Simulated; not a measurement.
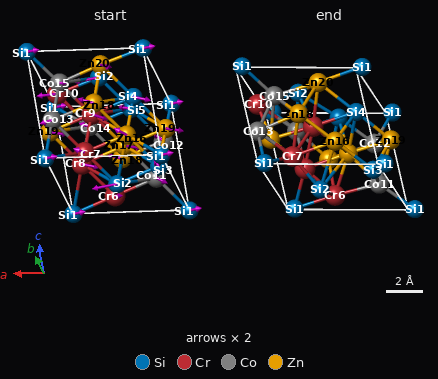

The structure of solid ZnCrCoSi (a generated structure, set up in P1) (coarse preliminary run) before (left) and after (right) a relaxation, at one scale. The purple arrows give the displacements (the part carried along by the change of the cell is left out), magnified 2 times.

Style: ball-and-stick. Shown: the cell of the calculation, from a free direction.

Case: elements placed on the bcc lattice at random.

Level of theory: DFT PBEsol, scalar-relativistic, plane waves, PAW.

Input
```yaml
crystal:
  lattice:
    - [-4.48327122, 4.48327122, -1.49442374]
    - [-4.48327122, -1.49442374, 4.48327122]
    - [1.49442374, 4.48327122, 4.48327122]
  atoms:
    - { symbol: Si, position: [0.9986096922, 0.9951966192, 0.9985972739] }
    - { symbol: Si, position: [0.4998951447, 0.4947511915, 0.002125111] }
    - { symbol: Si, position: [0.0989044892, 0.5973575678, 0.1029726523] }
    - { symbol: Si, position: [0.1994791666, 0.7043728748, 0.7005845756] }
    - { symbol: Si, position: [0.2998632676, 0.302339107, 0.801621176] }
    - { symbol: Cr, position: [0.5982695288, 0.1043518634, 0.0970323647], spin: -3.0 }
    - { symbol: Cr, position: [0.7003428649, 0.6972666194, 0.2015179422], spin: -3.0 }
    - { symbol: Cr, position: [0.8033248167, 0.3020084947, 0.2981185832], spin: 3.0 }
    - { symbol: Cr, position: [0.5978376777, 0.6051685933, 0.6018508347], spin: -3.0 }
    - { symbol: Cr, position: [0.8958225102, 0.4013310268, 0.9087146425], spin: -3.0 }
    - { symbol: Co, position: [0.2022717135, 0.2000543621, 0.2025616733], spin: 3.0 }
    - { symbol: Co, position: [0.1041448801, 0.097151279, 0.5992020285], spin: 3.0 }
    - { symbol: Co, position: [0.8980076637, 0.8993453081, 0.4035984025], spin: 3.0 }
    - { symbol: Co, position: [0.7012061985, 0.2024803516, 0.701692559], spin: 3.0 }
    - { symbol: Co, position: [0.7970792141, 0.801362973, 0.7997654127], spin: 3.0 }
    - { symbol: Zn, position: [0.2997184181, 0.7936829796, 0.2997551044] }
    - { symbol: Zn, position: [0.3953651267, 0.3994323119, 0.4061809845] }
    - { symbol: Zn, position: [0.5013047632, 0.0014228653, 0.4969514535] }
    - { symbol: Zn, position: [0.0016495995, 0.5005884617, 0.5036736989] }
    - { symbol: Zn, position: [0.4028633336, 0.9009916983, 0.9066575871] }
  symmetry: { detect: false }
basis:
  ecutwfc: 420
kpoints:
  mp_grid: { grid: [2, 2, 2], shift: [0.5, 0.5, 0.5] }
hamiltonian:
  xc: pbesol
scf:
  occupations: { method: gaussian, width: 0.1 }
  lower_state_search: "off"
output:
  forces: true
  stress: true
  eigenvalues: true
  populations: true
magnetization:
  spin_polarized: true
relax:
  adjacent_minimum: "off"
  f_tol: 0.04
  max_steps: 50
  cell: { stress_tol: 0.3 }
```

Command:
```bash
dft run input.yaml --threads 4 --pin off --max-ram 9216MiB --backend cpu --events-out ev --progress --plain --runs-dir out
```

Question: Describe what moved and what it gained.

Answer: The run was cut off at its time limit before the relaxation converged, so the last structure is only a point on the way. The atom that moves furthest relative to the cell is Si2 (0.73 Å along [3 0 −1]). By element the largest moves are Si 0.73 Å, Cr 0.59 Å, Zn 0.52 Å, Co 0.43 Å. Cell: a 6.514 → 6.736 Å (+3.4 %), b 6.514 → 6.031 Å (−7.4 %), c 6.514 → 6.130 Å (−5.9 %), α 80.9° → 86.5°, β 80.9° → 76.0°, γ 80.9° → 77.7°. Volume −11.6 %. Among the contacts that change: Si2–Si4 3.013 → 4.018 Å, Si2–Co11 2.955 → 3.799 Å, Si5–Zn19 2.969 → 3.803 Å, Si2–Co15 3.010 → 2.326 Å. New bonds form, among them: Cr10–Co12 (3.06 → 2.46 Å), Cr8–Cr9 (3.03 → 2.51 Å). Bond angles that change, for instance: Zn16–Si3–Zn19 70.0° → 93.1°, Cr10–Si3–Zn16 179.5° → 164.9°, Co11–Si3–Zn16 108.7° → 121.3°. The space group stays P1 (No. 1). Over 11 geometry steps the energy falls by 5.121 eV per cell of the calculation. The largest force component goes from 1.6 to 0.067 eV/Å. Pressure: −15.95 GPa at the start and 0.17 GPa at the end. The program noted that the starting moments weren't kept.

The PBEsol cell relaxation behind this (20 atoms in its input) was stopped at its time limit after 12 min of wall time on 4 threads of Arm Neoverse V2, with a peak memory of 1.9 GiB. The host was shared with other jobs. The program was a development build.
